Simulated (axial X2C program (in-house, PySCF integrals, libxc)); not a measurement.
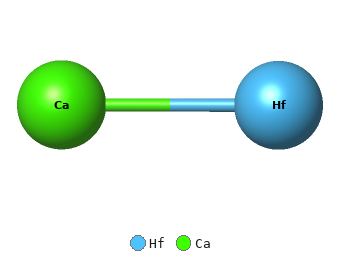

**Figure 1.** The molecule at the reference distance of 3.300 Å.

## Relativistic diatomic calculation for HfCa

HfCa, single determinant with Ω = 2 (not the lowest found). Level asked for: PBE0, two-component X2C with atomic mean-field Coulomb and Gaunt terms, Hf dyall-cv3z, Ca dyall-cv3z (cores contracted) (axial X2C program (in-house, PySCF integrals, libxc)).

**Input file**
```
{"zs": [72, 20], "q": 0, "bas": ["dyall-cv3z", "dyall-cv3z"], "levels": ["PBE0", "HF", "PW91"], "cc": true, "r0": 3.23, "thr": -1.0, "nmax": 90, "npts": 10, "nst": 2, "ntry": 6}
```

The line is the task of a batch: nuclear charges, charge, bases, the levels to run, a first guess of the distance and further settings. This report covers PBE0 with spin-orbit coupling. The log is that of the reference distance 3.3 Å.

Hardware: 1 thread of INTEL XEON PLATINUM @ 2.30GHz (Emerald Rapids), 24 GiB of memory available, shared host.

Launched within a batch (the task file carries these settings):
```bash
python <driver script> task.json out
```

**The program's output**
```
two-component X2C + atomic mean field  PBE0
basis functions 290  fitting functions 1256  grid points 5808
iter        total energy     max residual
   1     -15754.581540337     2.00e+01
   2     -15755.549537655     1.65e+01
   3     -15756.085568692     1.19e+01
   4     -15756.460453481     2.57e+00
   5     -15756.473788919     1.70e+00
   6     -15756.521560250     5.96e-01
   7     -15756.526490310     3.16e-01
   8     -15756.528211737     2.13e-01
   9     -15756.528751721     7.63e-02
  10     -15756.529066754     4.69e-02
  11     -15756.529208911     3.73e-02
  12     -15756.529320422     4.32e-02
  13     -15756.529408581     2.41e-02
  14     -15756.529472464     2.66e-02
  15     -15756.529524726     7.83e-03
  16     -15756.529555352     1.57e-02
  17     -15756.529568659     1.57e-02
  18     -15756.529581412     1.06e-02
  19     -15756.529594371     4.06e-03
  20     -15756.529598211     9.04e-03
  21     -15756.529601046     5.11e-03
  22     -15756.529602511     3.17e-03
  23     -15756.529603400     1.66e-03
  24     -15756.529603864     8.32e-04
  25     -15756.529604083     4.98e-04
  26     -15756.529604175     2.80e-04
  27     -15756.529604221     2.95e-04
  28     -15756.529604246     2.49e-04
  29     -15756.529604260     2.06e-04
  30     -15756.529604268     2.69e-04
  31     -15756.529604271     2.21e-04
  32     -15756.529604273     3.78e-05
  33     -15756.529604273     3.10e-05
  34     -15756.529604274     3.72e-05
  35     -15756.529604274     3.36e-05
  36     -15756.529604274     2.02e-05
  37     -15756.529604274     1.37e-05
converged
one-electron -22073.87075314  Coulomb 6448.06471502  exact exchange -85.77420919  xc functional -263.01554717  nuclear repulsion 230.91369204  atomic mean-field constant -12.84750184
```

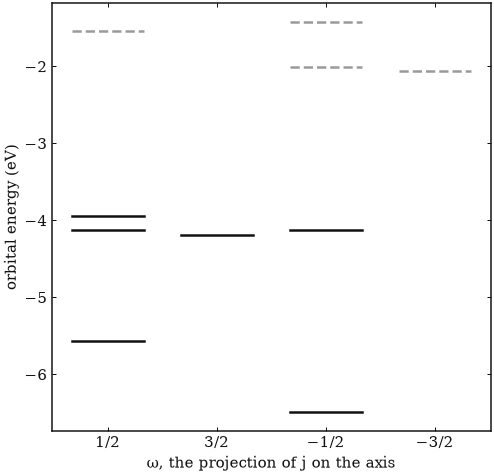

**Figure 2.** Orbital energies near the frontier at 3.30 Å, filled (solid) and empty (dashed). The highest filled spinor (1/2; 39 % Ca s, 23 % Ca p) lies at −3.94 eV, the lowest empty one (−3/2; 55 % Hf d, 17 % Ca p) at −2.07 eV.

**Outcome**

| quantity | value |
| --- | --- |
| outcome | not converged in a step after the SCF shown |
| wall time | 20 s |
| peak memory | 0.76 GiB |

**Diagnosis**

The SCF whose log is shown converged, but a later step did not. The run therefore gave no full result.
